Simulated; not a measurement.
# SiAgBr6: a trial structure relaxed

The task: take a trial cell of SiAgBr6 to zero force and stress.

Method: DFT PBE, scalar-relativistic, plane waves, PAW.

## Step 1: The structure to begin with

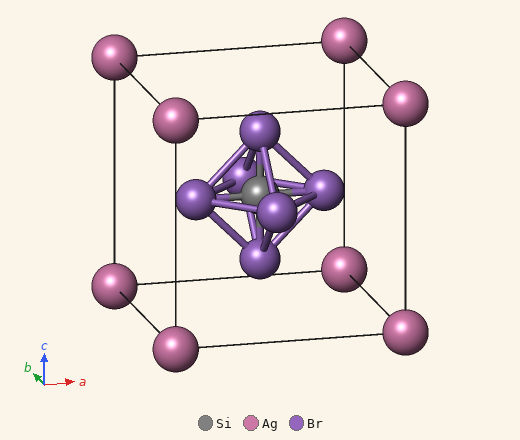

Start, viewed slightly off an axis; silicon grey, silver pink, bromine purple. Atoms on the faces are drawn again on the opposite ones.

Structure file:

```
Si Ag Br
1.0
     6.13204    0.00000    0.00000
     0.00000    6.13204    0.00000
     0.00000    0.00000    6.13204
Si Ag Br
1 1 6
Direct
  0.50000 0.50000 0.50000
  0.00000 0.00000 0.00000
  0.77876 0.50000 0.50000
  0.22124 0.50000 0.50000
  0.50000 0.77876 0.50000
  0.50000 0.22124 0.50000
  0.50000 0.50000 0.77876
  0.50000 0.50000 0.22124
```

Recipe of the guess: random cell by space group and Wyckoff sites (Pm-3m, No. 221). Its size is a rough estimate.

## Step 2: A first look at the guess

input.yaml reads:

```yaml
crystal:
  lattice:
    - [6.13204337, 0.0, 0.0]
    - [0.0, 6.13204337, 0.0]
    - [0.0, 0.0, 6.13204337]
  atoms:
    - { symbol: Si, position: [0.5, 0.5, 0.5] }
    - { symbol: Ag, position: [0.0, 0.0, 0.0] }
    - { symbol: Br, position: [0.77875686, 0.5, 0.5] }
    - { symbol: Br, position: [0.22124314, 0.5, 0.5] }
    - { symbol: Br, position: [0.5, 0.77875686, 0.5] }
    - { symbol: Br, position: [0.5, 0.22124314, 0.5] }
    - { symbol: Br, position: [0.5, 0.5, 0.77875686] }
    - { symbol: Br, position: [0.5, 0.5, 0.22124314] }
basis:
  ecutwfc: 420
kpoints:
  mp_grid: { grid: [4, 4, 4] }
hamiltonian:
  xc: pbe
scf:
  occupations: { method: gaussian, width: 0.1 }
  lower_state_search: "off"
output:
  forces: true
  stress: true
  eigenvalues: true
```

Started as:

```sh
> dft run input.yaml --threads 1 --pin off --max-ram 2048MiB --backend cpu --events-out ev --progress --plain --runs-dir out
```

What it wrote, cut to the lines that bear on the results:

```text
Warning: RAYON_NUM_THREADS=1 ignored (pool sized by the plan → 1); use --threads N
[...]
Pseudopotentials: kind: paw
Pseudopotential: Si, paw, valence charge 4, recommended cutoff 420 eV (normal), Si.paw
Pseudopotential: Ag, paw, valence charge 19, recommended cutoff 420 eV (normal), Ag.paw
Pseudopotential: Br, paw, valence charge 7, recommended cutoff 420 eV (normal), Br.paw
Functional definition: PBE
[...]
Crystal: 8 atoms, lattice volume = 230.577 Å³
Basis set: ecut = 420 eV, 4457 PW (Γ), exchange–correlation on 90×90×90 points (8 copies of the dense FFT grid, shifted against one another)
Bands: 41, of which v1, the nominal top of the filled ones, is band 33 counted from 1 (32 counted from 0)
Symmetry: 48 space group operations
Space group: Pm-3m (ITA 221), of the structure as read, at distance tolerance 6.1e-5 Å
k-points: 10 of 64
[...]
SCF iter   1: F=—  HF=-24879.055172 eV  |F-HF|=—  |Δ(HF+E_count)|=         —  Δρ=1.58e-2  dr2=2.23e0  ethr=1.77e-3  ⟨swp⟩=11.1  Hψ=2748  notcnv=0  defer=11
[...]
SCF iter  10: F=-24878.825591 eV  HF=-24878.825591 eV  |F-HF|=1.58e-8  |Δ(HF+E_count)|=   9.63e-8  Δρ=2.15e-6  dr2=1.98e-8  ethr=1.54e-10  ⟨swp⟩=15.9  Hψ=2549  notcnv=0
[...]
SCF converged after 10 iterations
Free energy (F): -24878.825591 eV
[...]
E sigma→0 (E₀):  -24878.799989 eV
Entropy (-TS):   -0.051205 eV (-6.401 meV/atom)
Fermi energy:    5.122179 eV
[...]
--- Forces (eV/Å), atoms counted from 1 ---
  atom   1  Si     0.00000000     0.00000000    -0.00000000
  atom   2  Ag    -0.00000000    -0.00000000    -0.00000000
  atom   3  Br    33.86118203     0.00000000     0.00000000
  atom   4  Br   -33.86118203    -0.00000000     0.00000000
  atom   5  Br    -0.00000000    33.86118203     0.00000000
  atom   6  Br     0.00000000   -33.86118203     0.00000000
  atom   7  Br     0.00000000     0.00000000    33.86118203
  atom   8  Br     0.00000000    -0.00000000   -33.86118203
[...]
--- Stress (GPa, compression-positive) ---
       88.276410       0.000000       0.000000
        0.000000      88.276410       0.000000
        0.000000       0.000000      88.276410
  P = ⅓ Tr σ = 88.2764 GPa (882.764 kbar)
--- Band table (eV; the first three rows and the last of 10) ---
[...]
```

Run time: 10 s. Hardware: 1 thread of AMD EPYC 7R43 (Zen 3), shared host; peak memory 0.54 GiB.

From the probe: pressure 88.3 GPa, largest force 33.86 eV/Å, gap on this mesh none (metal). A guess like this is first relaxed loosely on the coarse mesh.

## Step 3: A loose first relaxation

Edit input.yaml of step 2 so:

```diff
@@ -27 +27,6 @@
   eigenvalues: true
+relax:
+  adjacent_minimum: "off"
+  f_tol: 0.04
+  max_steps: 70
+  cell: { stress_tol: 0.4 }
```

Started as:

```sh
> dft run input.yaml --threads 1 --pin off --max-ram 2048MiB --backend cpu --events-out ev --progress --plain --runs-dir out
```

What it wrote:

```text
Warning: RAYON_NUM_THREADS=1 ignored (pool sized by the plan → 1); use --threads N
Engine: dft, x86_64-unknown-linux-gnu
Pseudopotentials: kind: paw
Pseudopotential: Si, paw, valence charge 4, recommended cutoff 420 eV (normal), Si.paw
Pseudopotential: Ag, paw, valence charge 19, recommended cutoff 420 eV (normal), Ag.paw
Pseudopotential: Br, paw, valence charge 7, recommended cutoff 420 eV (normal), Br.paw
Functional definition: PBE
  parameter kappa = 0.804
  parameter beta = 0.06672455060314922
  exchange = pbe_x(kappa = kappa, mu = beta*pi^2/3)
  correlation = pbe_c(beta = beta)
Crystal: 8 atoms, lattice volume = 230.577 Å³
Basis set: ecut = 420 eV, 4457 PW (Γ), exchange–correlation on 90×90×90 points (8 copies of the dense FFT grid, shifted against one another)
Bands: 41, of which v1, the nominal top of the filled ones, is band 33 counted from 1 (32 counted from 0)
Symmetry: 48 space group operations
Space group: Pm-3m (ITA 221), of the structure as read, at distance tolerance 6.1e-5 Å
k-points: 10 of 64
Non-local potential: Si, projectors of the file, l = 0: 2, l = 1: 2, l = 2: 2
Non-local potential: Ag, projectors of the file, l = 0: 3, l = 1: 2, l = 2: 2, l = 3: 1
Non-local potential: Br, projectors of the file, l = 0: 2, l = 1: 2, l = 2: 2
PAW form: soft (Blöchl's): semilocal exchange-correlation on the pseudo side does not see the compensation charge
PAW one-centre angular grid: Si, 110 points (default); XC on 64 Gauss nodes
PAW one-centre angular grid: Ag, 590 points (default); XC on 64 Gauss nodes
PAW one-centre angular grid: Br, 110 points (default); XC on 64 Gauss nodes
Initial density: superposition of atomic densities (neutral atoms: chi_scale 0, normalization atom), corrected by the library's trained network
Initial wavefunctions: pseudopotential atomic-orbital guess
Functional: x = pbe(κ = 0.804, μ = 0.2195149727645171), c = pbe(β = 0.06672455060314922)
SCF iter   1: F=—  HF=-24879.055172 eV  |F-HF|=—  |Δ(HF+E_count)|=         —  Δρ=1.58e-2  dr2=2.23e0  ethr=1.77e-3  ⟨swp⟩=11.1  Hψ=2748  notcnv=0  defer=11
preconditioner: auto → LDOS  [metal: Δε(μ)=0.017 eV  Ē_g=10.718 eV  σ=0.100 eV  W_gap=0.10  n_scr=32 (ndim 8)  ℏωp=18.1 eV  f_vac=0.195  D(μ)=12.70/eV (n_scr^D=122)  β→1.0]
SCF iter   2: F=—  HF=-24879.052863 eV  |F-HF|=—  |Δ(HF+E_count)|=   2.31e-3  Δρ=1.14e-2  dr2=8.13e-1  ethr=1.77e-3  ⟨swp⟩=4.1  Hψ=958  notcnv=0  defer=30
SCF iter   3: F=—  HF=-24878.830064 eV  |F-HF|=—  |Δ(HF+E_count)|=   2.23e-1  Δρ=3.45e-3  dr2=1.22e-1  ethr=1.25e-3  ⟨swp⟩=3.2  Hψ=857  notcnv=0  defer=30
SCF iter   4: F=—  HF=-24878.825294 eV  |F-HF|=—  |Δ(HF+E_count)|=   4.77e-3  Δρ=1.42e-3  dr2=2.44e-2  ethr=1.88e-4  ⟨swp⟩=1.6  Hψ=513  notcnv=0  defer=30
SCF iter   5: F=—  HF=-24878.825391 eV  |F-HF|=—  |Δ(HF+E_count)|=   9.68e-5  Δρ=5.48e-4  dr2=9.97e-4  ethr=3.75e-5  ⟨swp⟩=2.0  Hψ=578  notcnv=0  defer=30
SCF iter   6: F=—  HF=-24878.825624 eV  |F-HF|=—  |Δ(HF+E_count)|=   2.33e-4  Δρ=2.87e-4  dr2=2.52e-4  ethr=1.53e-6  ⟨swp⟩=2.5  Hψ=772  notcnv=0  defer=30
SCF iter   7: F=—  HF=-24878.825590 eV  |F-HF|=—  |Δ(HF+E_count)|=   3.42e-5  Δρ=6.83e-5  dr2=1.54e-5  ethr=3.87e-7  ⟨swp⟩=2.8  Hψ=720  notcnv=0  defer=30
SCF iter   8: F=—  HF=-24878.825593 eV  |F-HF|=—  |Δ(HF+E_count)|=   2.73e-6  Δρ=4.13e-5  dr2=7.48e-6  ethr=2.36e-8  ⟨swp⟩=3.0  Hψ=888  notcnv=0  defer=30
SCF iter   9: F=—  HF=-24878.825591 eV  |F-HF|=—  |Δ(HF+E_count)|=   1.56e-6  Δρ=1.03e-5  dr2=4.63e-7  ethr=1.15e-8  ⟨swp⟩=2.1  Hψ=625  notcnv=0  defer=30
SCF iter  10: F=-24878.825591 eV  HF=-24878.825591 eV  |F-HF|=1.58e-8  |Δ(HF+E_count)|=   9.63e-8  Δρ=2.15e-6  dr2=1.98e-8  ethr=1.54e-10  ⟨swp⟩=15.9  Hψ=2549  notcnv=0
SCF 1 converged in 10 iterations: F = -24878.825591 eV  dr2 = 1.98e-8
relax step   1: F+E_penalty+E_count = -24878.82559107 eV  Δ(F+E_penalty+E_count) = +0.000e0 eV  max|allowed force component| = 3.386e1 eV/Å  Δτ_max = 0.0000 Å  P = +88.276 GPa  Ω = 230.577 Å³  (10 SCF iters, dr2 threshold 1.00e-7 eV, accepted)
[... from here on, the SCF cycles and remarks between the steps are left out ...]
relax step   2: F+E_penalty+E_count = -24908.34145497 eV  Δ(F+E_penalty+E_count) = -2.952e1 eV  max|allowed force component| = 7.775e0 eV/Å  Δτ_max = 0.1966 Å  P = +40.796 GPa  Ω = 247.971 Å³  energy of the carried Pulay correction = -3.289e-3 eV  (16 SCF iters, dr2 threshold 8.00e-7 eV, accepted)
relax step   3: F+E_penalty+E_count = -24916.19373874 eV  Δ(F+E_penalty+E_count) = -7.852e0 eV  max|allowed force component| = 3.788e0 eV/Å  Δτ_max = 0.0171 Å  P = +23.052 GPa  Ω = 285.354 Å³  energy of the carried Pulay correction = -9.610e-3 eV  (12 SCF iters, dr2 threshold 8.00e-7 eV, accepted)
relax step   4: F+E_penalty+E_count = -24920.80791216 eV  Δ(F+E_penalty+E_count) = -4.614e0 eV  max|allowed force component| = 1.317e0 eV/Å  Δτ_max = 0.0175 Å  P = +11.933 GPa  Ω = 326.284 Å³  energy of the carried Pulay correction = -1.557e-2 eV  (12 SCF iters, dr2 threshold 8.00e-7 eV, accepted)
relax step   5: F+E_penalty+E_count = -24923.09846056 eV  Δ(F+E_penalty+E_count) = -2.291e0 eV  max|allowed force component| = 2.477e-1 eV/Å  Δτ_max = 0.0016 Å  P = +5.048 GPa  Ω = 370.820 Å³  energy of the carried Pulay correction = -2.116e-2 eV  (13 SCF iters, dr2 threshold 8.00e-7 eV, accepted)
relax step   6: F+E_penalty+E_count = -24923.83768670 eV  Δ(F+E_penalty+E_count) = -7.392e-1 eV  max|allowed force component| = 1.393e-1 eV/Å  Δτ_max = 0.0118 Å  P = +0.669 GPa  Ω = 414.469 Å³  energy of the carried Pulay correction = -2.592e-2 eV  (11 SCF iters, dr2 threshold 8.00e-7 eV, accepted)
relax step   7: F+E_penalty+E_count = -24923.86255979 eV  Δ(F+E_penalty+E_count) = -2.487e-2 eV  max|allowed force component| = 1.530e-1 eV/Å  Δτ_max = 0.0071 Å  P = -0.002 GPa  Ω = 423.327 Å³  energy of the carried Pulay correction = -2.682e-2 eV  (6 SCF iters, dr2 threshold 8.00e-7 eV, accepted)
relax step   8: F+E_penalty+E_count = -24923.86710772 eV  Δ(F+E_penalty+E_count) = -4.548e-3 eV  max|allowed force component| = 1.141e-1 eV/Å  Δτ_max = 0.0217 Å  P = +0.199 GPa  Ω = 425.619 Å³  energy of the carried Pulay correction = -2.704e-2 eV  (7 SCF iters, dr2 threshold 8.00e-7 eV, accepted)
relax step   9: F+E_penalty+E_count = -24923.87032779 eV  Δ(F+E_penalty+E_count) = -3.220e-3 eV  max|allowed force component| = 4.760e-3 eV/Å  Δτ_max = 0.0070 Å  P = -0.026 GPa  Ω = 426.620 Å³  energy of the carried Pulay correction = -2.714e-2 eV  (6 SCF iters, dr2 threshold 8.00e-7 eV, accepted)
relax step  10: F+E_penalty+E_count = -24924.60120813 eV  Δ(F+E_penalty+E_count) = -7.309e-1 eV  max|allowed force component| = 8.467e-3 eV/Å  Δτ_max = 0.0000 Å  P = +2.252 GPa  Ω = 426.620 Å³  stress off target by 2.25e0 GPa  SCF on the basis re-selected at this cell (its energy is not comparable with the rows above)  (9 SCF iters)
relax step  11: F+E_penalty+E_count = -24925.07321694 eV  Δ(F+E_penalty+E_count) = -4.720e-1 eV  max|allowed force component| = 1.887e-1 eV/Å  Δτ_max = 0.0616 Å  P = +0.951 GPa  Ω = 480.898 Å³  energy of the carried Pulay correction = -3.940e-3 eV  (13 SCF iters, dr2 threshold 8.00e-7 eV, accepted)
relax step  12: F+E_penalty+E_count = -24925.18997163 eV  Δ(F+E_penalty+E_count) = -1.168e-1 eV  max|allowed force component| = 1.608e-1 eV/Å  Δτ_max = 0.0311 Å  P = -0.137 GPa  Ω = 537.186 Å³  energy of the carried Pulay correction = -9.278e-3 eV  (13 SCF iters, dr2 threshold 8.00e-7 eV, accepted)
relax step  13: F+E_penalty+E_count = -24925.19837574 eV  Δ(F+E_penalty+E_count) = -8.404e-3 eV  max|allowed force component| = 2.620e-2 eV/Å  Δτ_max = 0.0244 Å  P = +0.033 GPa  Ω = 548.020 Å³  energy of the carried Pulay correction = -1.045e-2 eV  (7 SCF iters, dr2 threshold 8.00e-7 eV, accepted)
relax step  14: F+E_penalty+E_count = -24925.20860616 eV  Δ(F+E_penalty+E_count) = -1.023e-2 eV  max|allowed force component| = 2.508e-2 eV/Å  Δτ_max = 0.0000 Å  P = +0.055 GPa  Ω = 548.020 Å³  stress off target by 5.54e-2 GPa  SCF on the basis re-selected at this cell (its energy is not comparable with the rows above)  (8 SCF iters)
basis re-selected at this cell: Δ(F+E_penalty+E_count) = -1.023e-2 eV, ΔP = +0.022 GPa vs the last step (what re-selecting the basis moved, of the pressure what is left beyond the Pulay correction that the steps carried, after the strain that the cell walked since its last selection, with what the two solves' SCF thresholds leave and, on support functions, any second-order correction that the steps lacked; it is no measure of the basis error at this ecutwfc). The dense FFT grid was sized anew with the basis: this SCF ran on 60×60×60 points, the steps before it on 54×54×54, so part of this shift can come from that change (see relax.cell in the input reference). This SCF's stress stands 5.54e-2 GPa from its target on what of the cell is left free (relax.cell.stress_tol is 4.00e-1 GPa) and its largest allowed force component is 2.51e-2 eV/Å (relax.f_tol is 4.00e-2 eV/Å): within both
SCF converged after 8 iterations
Free energy (F): -24925.208606 eV
Harris-Foulkes:  -24925.208606 eV  (|F-HF|=1.18e-9)
Internal energy: -24925.085224 eV  (E = F + TS)
E sigma→0 (E₀):  -24925.146915 eV
Entropy (-TS):   -0.123382 eV (-15.423 meV/atom)
Fermi energy:    -1.985816 eV
--- Per-component energies (eV) ---
  E_band       = -906.767158
  E_kinetic    = 1366.274918
  E_local      = -7658.644683  (includes V_loc(G=0)·N_el)
  E_nonlocal   = 529.506129
  E_hartree    = 3118.898483
  E_xc         = -1817.213774
  E_vxc        = -889.876790  (∫ρ·V_xc dr)
  E_paw        = -17899.912524  (= ΣΔE_a)
  E_vpaw       = -491.822424  (= ΣTr[D̂ρ^β])
  E_aug_tail   = 0.000323  (compensation charges beyond the density's cutoff)
  E_ewald      = -2563.994096
  E_smearing   = -0.123382  (= −TS)
  E_closure    = -0.000000  (closes the sum)
  Σ components = -24925.208606   (vs F -24925.208606, Δ=0.00e0)
--- Forces (eV/Å), atoms counted from 1 ---
  atom   1  Si     0.00000000    -0.00000000     0.00000000
  atom   2  Ag     0.00000000     0.00000000    -0.00000000
  atom   3  Br     0.02507808     0.00000000    -0.00000000
  atom   4  Br    -0.02507808    -0.00000000     0.00000000
  atom   5  Br     0.00000000     0.02507808     0.00000000
  atom   6  Br    -0.00000000    -0.02507808    -0.00000000
  atom   7  Br     0.00000000    -0.00000000     0.02507808
  atom   8  Br    -0.00000000     0.00000000    -0.02507808
  max |Σ_I F_I| component: 3.69e-17 eV/Å
--- Stress (GPa, compression-positive) ---
        0.055373      -0.000000       0.000000
       -0.000000       0.055373      -0.000000
        0.000000      -0.000000       0.055373
  P = ⅓ Tr σ = 0.0554 GPa (0.554 kbar)
--- Band table (eV; the first three rows and the last of 10) ---
  k-point 0: bands = ["-93.2711", "-56.8141", "-56.8141", "-56.8141", "-16.6401", "-15.5057", "-15.5057", "-15.5057", "-15.3094", "-15.3094", "-9.1215", "-5.7048", "-5.7048", "-5.7038", "-5.7038", "-5.7038", "-5.3972", "-5.3972", "-5.3972", "-4.0572", "-4.0572", "-4.0572", "-4.0083", "-4.0083", "-2.9881", "-2.9881", "-2.9881", "-2.7643", "-2.7643", "-2.7643", "-1.9535", "-1.9125", "-1.9125", "-1.9125", "0.1604", "2.5866", "2.5866", "2.5866", "3.3430", "4.4426", "4.4426"]
[... 3 lines left out ...]
--- Relaxed structure (12 steps of the walk, 12 accepted, 2 SCFs on fresh bases) ---
  F+E_penalty+E_count = -24925.20860616 eV   max|allowed force component| = 2.508e-2 eV/Å   (the final SCF, on the basis selected at the relaxed cell)
  cell:  # Å, volume = 548.0197 Å³
    - [8.183367363446877, -2.2830294549090357e-33, -4.6061824503261386e-33]
    - [4.650318344885013e-33, 8.183367363446877, -5.135813185032629e-34]
    - [9.148167235839372e-34, -5.135813185032629e-34, 8.183367363446877]
  atoms:
    - { symbol: Si, position: [0.49999999999999994, 0.49999999999999994, 0.49999999999999994] }
    - { symbol: Ag, position: [-1.3702719191242464e-19, 2.877571030160795e-18, 2.2543183185591497e-18] }
    - { symbol: Br, position: [0.7921307904875948, 0.49999999999999994, 0.49999999999999994] }
    - { symbol: Br, position: [0.2078692095124051, 0.49999999999999994, 0.49999999999999994] }
    - { symbol: Br, position: [0.49999999999999994, 0.7921307904875948, 0.49999999999999994] }
    - { symbol: Br, position: [0.49999999999999994, 0.2078692095124051, 0.49999999999999994] }
    - { symbol: Br, position: [0.49999999999999994, 0.49999999999999994, 0.7921307904875948] }
    - { symbol: Br, position: [0.49999999999999994, 0.49999999999999994, 0.2078692095124051] }
```

Wall time 3.5 min (1 thread of AMD EPYC 7R43 (Zen 3), shared host); peak memory 0.77 GiB.

Step by step:

| step | energy from step 1 (eV/cell) | largest force component (eV/Å) | pressure (GPa) | volume (Å³) |
| --- | --- | --- | --- | --- |
| 1 | 0.0000 | 33.8612 | 88.28 | 230.58 |
| 2 | -29.5159 | 7.7749 | 40.80 | 247.97 |
| 3 | -37.3681 | 3.7879 | 23.05 | 285.35 |
| 4 | -41.9823 | 1.3172 | 11.93 | 326.28 |
| 5 | -44.2729 | 0.2477 | 5.05 | 370.82 |
| 6 | -45.0121 | 0.1393 | 0.67 | 414.47 |
| 7 | -45.0370 | 0.1530 | 0.00 | 423.33 |
| 8 | -45.0415 | 0.1141 | 0.20 | 425.62 |
| 9 | -45.0447 | 0.0048 | -0.03 | 426.62 |
| 10 | -45.7756 | 0.0085 | 2.25 | 426.62 |
| 11 | -46.2476 | 0.1887 | 0.95 | 480.90 |
| 12 | -46.3644 | 0.1608 | -0.14 | 537.19 |
| 13 | -46.3728 | 0.0262 | 0.03 | 548.02 |
| 14 | -46.3830 | 0.0251 | 0.06 | 548.02 |

Step 1 is the start. Steps 10, 14 each repeat the geometry before them on a plane-wave basis chosen anew, so the energy can jump there without any move.

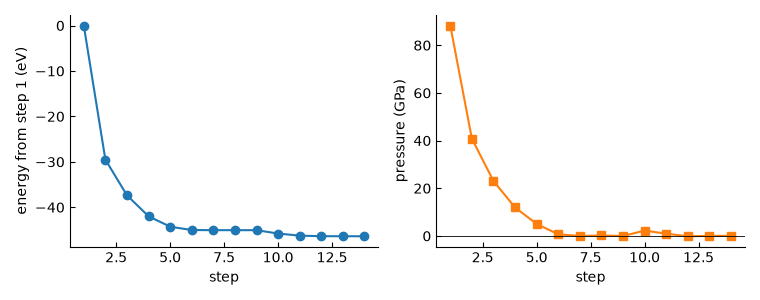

Energy and pressure along the relaxation.

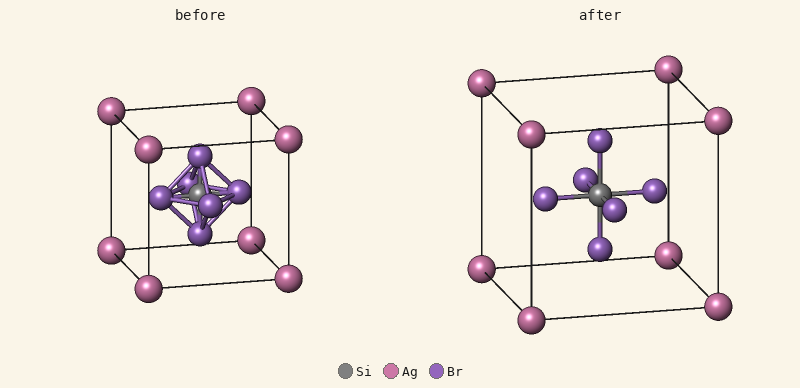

Before and after, at one scale.

|  | before | after | change |
| --- | --- | --- | --- |
| a (Å) | 6.132 | 8.183 | +33.5 % |
| b (Å) | 6.132 | 8.183 | +33.5 % |
| c (Å) | 6.132 | 8.183 | +33.5 % |
| volume (Å³/atom) | 28.82 | 68.50 | +137.7 % |
| shortest distance (Å) | 1.709 | 2.391 | +39.9 % |
| space group (0.01 Å) | Pm-3m | Pm-3m | same |

The end holds layers, chains or molecules that no bond joins, and this functional has no dispersion term, so the space between them comes out too large.

Forces and stress were held to the start's 48 operations: a distortion of lower symmetry was not tested.

## Step 4: Final relaxation

The end of the coarse run is made exact in the group found at a tolerance of 0.06 Å and reduced to its primitive cell.

input.yaml reads:

```yaml
crystal:
  lattice:
    - [8.1833673634, 0.0, 0.0]
    - [0.0, 8.1833673634, 0.0]
    - [0.0, 0.0, 8.1833673634]
  atoms:
    - { symbol: Si, position: [0.5, 0.5, 0.5] }
    - { symbol: Ag, position: [0.0, 0.0, 0.0] }
    - { symbol: Br, position: [0.7921307905, 0.5, 0.5] }
    - { symbol: Br, position: [0.2078692095, 0.5, 0.5] }
    - { symbol: Br, position: [0.5, 0.7921307905, 0.5] }
    - { symbol: Br, position: [0.5, 0.2078692095, 0.5] }
    - { symbol: Br, position: [0.5, 0.5, 0.7921307905] }
    - { symbol: Br, position: [0.5, 0.5, 0.2078692095] }
basis:
  ecutwfc: 420
kpoints:
  mp_grid: { grid: [6, 6, 6] }
hamiltonian:
  xc: pbe
scf:
  occupations: { method: gaussian, width: 0.1 }
output:
  forces: true
  stress: true
  eigenvalues: true
relax:
  adjacent_minimum: "off"
  f_tol: 0.01
  max_steps: 80
  cell: { stress_tol: 0.05 }
```

Started as:

```sh
> dft run input.yaml --threads 1 --pin off --max-ram 2048MiB --backend cpu --events-out ev --progress --plain --runs-dir out
```

What it wrote, cut to the lines that bear on the results:

```text
Warning: RAYON_NUM_THREADS=1 ignored (pool sized by the plan → 1); use --threads N
[...]
Pseudopotentials: kind: paw
Pseudopotential: Si, paw, valence charge 4, recommended cutoff 420 eV (normal), Si.paw
Pseudopotential: Ag, paw, valence charge 19, recommended cutoff 420 eV (normal), Ag.paw
Pseudopotential: Br, paw, valence charge 7, recommended cutoff 420 eV (normal), Br.paw
Functional definition: PBE
[...]
Crystal: 8 atoms, lattice volume = 548.020 Å³
Basis set: ecut = 420 eV, 10779 PW (Γ), exchange–correlation on 120×120×120 points (8 copies of the dense FFT grid, shifted against one another)
Bands: 41, of which v1, the nominal top of the filled ones, is band 33 counted from 1 (32 counted from 0)
Symmetry: 48 space group operations
Space group: Pm-3m (ITA 221), of the structure as read, at distance tolerance 8.2e-5 Å
k-points: 20 of 216
[...]
  cell:  # Å, volume = 548.7345 Å³
    - [8.186923851570445, 1.6049416203226965e-35, -4.012354050806741e-35]
    - [1.6049416203226965e-35, 8.186923851570445, 0.0]
    - [-3.209883240645393e-35, 0.0, 8.186923851570445]
  atoms:
    - { symbol: Si, position: [0.49999999999999994, 0.49999999999999994, 0.49999999999999994] }
    - { symbol: Ag, position: [1.6561064112412076e-20, 2.206376962787193e-36, -6.624425644964834e-21] }
    - { symbol: Br, position: [0.7923404780305698, 0.49999999999999994, 0.49999999999999994] }
    - { symbol: Br, position: [0.20765952196943027, 0.49999999999999994, 0.49999999999999994] }
    - { symbol: Br, position: [0.49999999999999994, 0.7923404780305698, 0.49999999999999994] }
    - { symbol: Br, position: [0.49999999999999994, 0.20765952196943027, 0.49999999999999994] }
    - { symbol: Br, position: [0.49999999999999994, 0.49999999999999994, 0.7923404780305698] }
    - { symbol: Br, position: [0.49999999999999994, 0.49999999999999994, 0.20765952196943027] }
```

Wall time 2.6 min (1 thread of AMD EPYC 7R43 (Zen 3), shared host); peak memory 0.89 GiB.

Relaxation path:

```
step  E - E(step 1) (eV/cell)  largest force component (eV/Å)  pressure (GPa)  volume (Å³)
   1                   0.0000                          0.0259            0.05       548.02
   2                  -0.0002                          0.0023            0.01       548.73
   3                  -0.0003                          0.0023            0.01       548.73
```

Step 1 is the start. Step 3 repeats the geometry before it on a plane-wave basis chosen anew for that cell, so its energy need not be comparable with the rows above.

|  | before | after | change |
| --- | --- | --- | --- |
| a (Å) | 8.183 | 8.187 | 0.0 % |
| b (Å) | 8.183 | 8.187 | 0.0 % |
| c (Å) | 8.183 | 8.187 | 0.0 % |
| volume (Å³/atom) | 68.50 | 68.59 | +0.1 % |
| shortest distance (Å) | 2.391 | 2.393 | +0.1 % |
| space group (0.01 Å) | Pm-3m | Pm-3m | same |

Forces and stress were held to the start's 48 operations: a distortion of lower symmetry was not tested.

(Part 1 of 2 ends here.)
